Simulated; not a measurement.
# Hf2Ir3: one candidate of a structure search

Where does this trial cell of Hf2Ir3 go when cell and atoms are let free?

Program: an electronic-structure code. Level of theory: DFT PBE, scalar-relativistic, plane waves, PAW. These are calculated values, not measurements.

## Step 1: Starting point

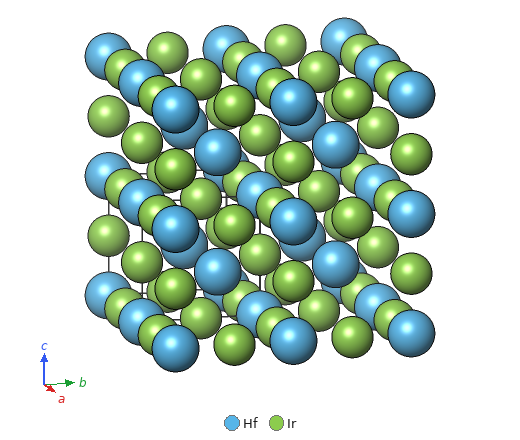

The starting structure, seen slightly off an axis (hafnium blue, iridium green). 2×2×2 cells are drawn. Atoms on the faces are drawn again on the opposite ones.

Coordinates:

```
Hf Ir
1.0
     4.48051    0.00000    0.00000
     0.00000    4.48051    0.00000
     0.00000    0.00000    4.48051
Hf Ir
2 3
Cartesian
  2.2403 2.2403 2.2403
  0.0000 0.0000 0.0000
  2.2403 0.0000 0.0000
  0.0000 2.2403 0.0000
  0.0000 0.0000 2.2403
```

A structure generator made this guess: random cell by space group and Wyckoff sites (Pm-3m, No. 221). The dimensions are guesses.

## Step 2: Probe: one point on a coarse mesh

input.yaml reads:

```yaml
crystal:
  lattice:
    - [4.48051448, 0.0, 0.0]
    - [0.0, 4.48051448, 0.0]
    - [0.0, 0.0, 4.48051448]
  atoms:
    - { symbol: Hf, position: [0.5, 0.5, 0.5] }
    - { symbol: Hf, position: [0.0, 0.0, 0.0] }
    - { symbol: Ir, position: [0.5, 0.0, 0.0] }
    - { symbol: Ir, position: [0.0, 0.5, 0.0] }
    - { symbol: Ir, position: [0.0, 0.0, 0.5] }
basis:
  ecutwfc: 420
kpoints:
  mp_grid: { grid: [4, 4, 4] }
hamiltonian:
  xc: pbe
scf:
  occupations: { method: gaussian, width: 0.1 }
  lower_state_search: "off"
output:
  forces: true
  stress: true
  eigenvalues: true
```

Started as:

```
dft run input.yaml --threads 1 --pin off --max-ram 2560MiB --backend cpu --events-out ev --progress --plain --runs-dir out
```

Output (excerpt; [...] marks lines left out):

```text
[...]
SCF converged after 9 iterations
Free energy (F): -67241.997060 eV
[...]
E sigma→0 (E₀):  -67241.986904 eV
Entropy (-TS):   -0.020311 eV (-4.062 meV/atom)
Fermi energy:    21.764073 eV
[...]
--- Forces (eV/Å), atoms counted from 1 ---
  atom   1  Hf    -0.00000000    -0.00000000    -0.00000000
  atom   2  Hf    -0.00000000     0.00000000     0.00000000
  atom   3  Ir    -0.00000000    -0.00000000     0.00000000
  atom   4  Ir     0.00000000    -0.00000000    -0.00000000
  atom   5  Ir     0.00000000     0.00000000    -0.00000000
[...]
--- Stress (GPa, compression-positive) ---
       39.137418       0.000000       0.000000
        0.000000      39.137418       0.000000
        0.000000       0.000000      39.137418
  P = ⅓ Tr σ = 39.1374 GPa (391.374 kbar)
--- Band table (eV; the first three rows and the last of 10) ---
[...]
```

It took 2.8 s on 1 thread of AMD EPYC 7B13 (Zen 3), shared host; peak memory 0.43 GiB.

The probe gives pressure 39.1 GPa, largest force 0.00 eV/Å, gap on this mesh none (metal). A guess like this is first relaxed loosely on the coarse mesh.

(Continued in part 2 of 3.)
